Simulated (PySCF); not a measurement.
## Electronic structure of C5H12O2Si in real space

Input file:

```
{"job": {"kind": "uv", "xc": "CAM-B3LYP", "basis": "def2-SVPD", "ip": true, "dynamic": false}, "charge": 0, "multiplicity": 1}
C      3.350816     0.494552    -0.671108
C      2.142594    -0.380138    -0.909525
O      1.073711     0.059048    -0.103998
Si    -0.270483    -0.819185     0.303009
C     -1.388306     0.196730     1.406554
C     -2.311998     0.816697     0.345423
C     -2.557828    -0.241948    -0.735752
O     -1.365649    -0.971448    -0.957380
H      3.118076     1.543479    -0.907783
H      4.195098     0.173934    -1.300124
H      3.661486     0.444202     0.383241
H      1.846002    -0.340871    -1.973801
H      2.388154    -1.436788    -0.684939
H      0.172828    -2.174221     0.735610
H     -0.872221     0.947070     2.021399
H     -1.950664    -0.469108     2.083816
H     -3.264184     1.180368     0.764015
H     -1.806125     1.684871    -0.109520
H     -3.357074    -0.938327    -0.417300
H     -2.883686     0.217902    -1.683071
```

Run with:

```sh
OMP_NUM_THREADS=1 python probes_run.py task.json out
```

Geometry: PBE0-D3(BJ)/def2-SVP.

Level of theory: CAM-B3LYP/def2-SVPD, SCF density, gas phase in PySCF 2.14.0.

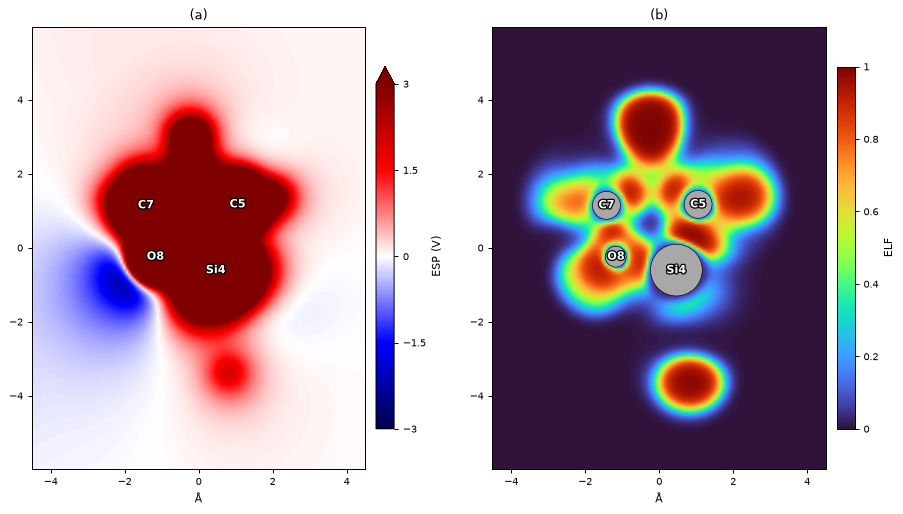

Figure 1. (a) electrostatic potential; (b) ELF on the plane of atoms C5, Si4 and O8. Grey discs cover the atomic cores in the ELF map.

Describe what can be read from this map.

- Atoms in the plane: Si, C and O.
- C–O (1.42 Å): the ELF peaks at about 0.90 between the atoms, as expected for a shared but strongly polarised pair.
- Si–O (1.68 Å): the ELF peaks at about 0.90 between the atoms; a polar covalent bond.
- C–Si (1.87 Å): the ELF peaks at about 0.95 between the atoms, as expected for a shared electron pair.
- The ELF also peaks beside O8, away from the bonds: lone-pair regions.
- In this plane, outside the dense part of the molecule, the potential is most negative (−2.1 V) near O8.

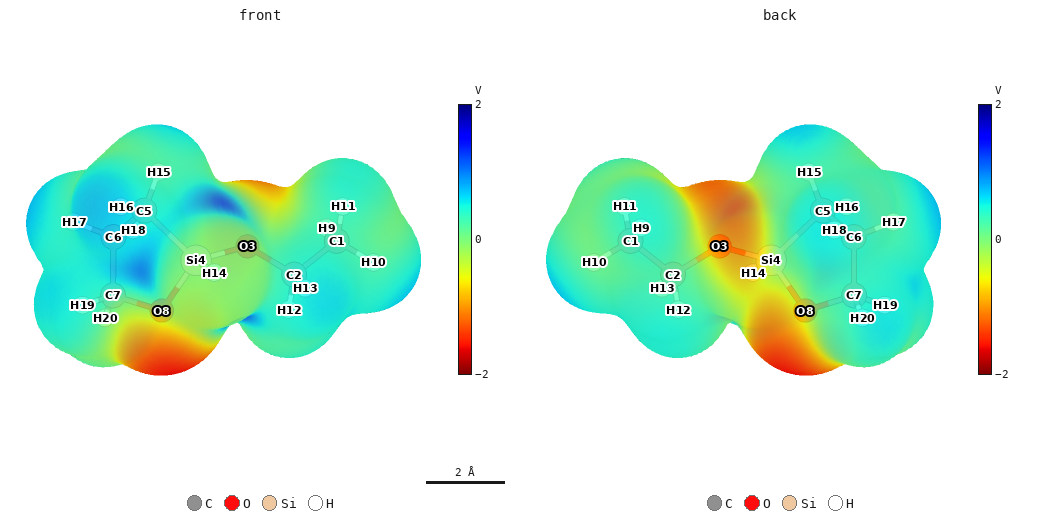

Figure 2. The molecular electrostatic potential painted on the density surface at 0.002 e/bohr³, seen from the front and from behind; the colour scale runs from red (negative) to blue (positive).

Where is the surface potential most negative and most positive?

The most negative region (about −1.6 V, or −37 kcal/mol for a unit charge) lies over O8, the most positive (about +1.1 V, or +25 kcal/mol for a unit charge) over Si4. O8 is a likely acceptor of a hydrogen bond.

How polar is the molecule by this calculation?

Its dipole moment is 0.81 D.

Time and hardware: the TDDFT CAM-B3LYP/def2-SVPD run behind this (20 atoms in its input) took 7.5 min on one thread of Arm Neoverse V1, with a peak memory of 1.4 GiB. The host was shared, so the time is rough.
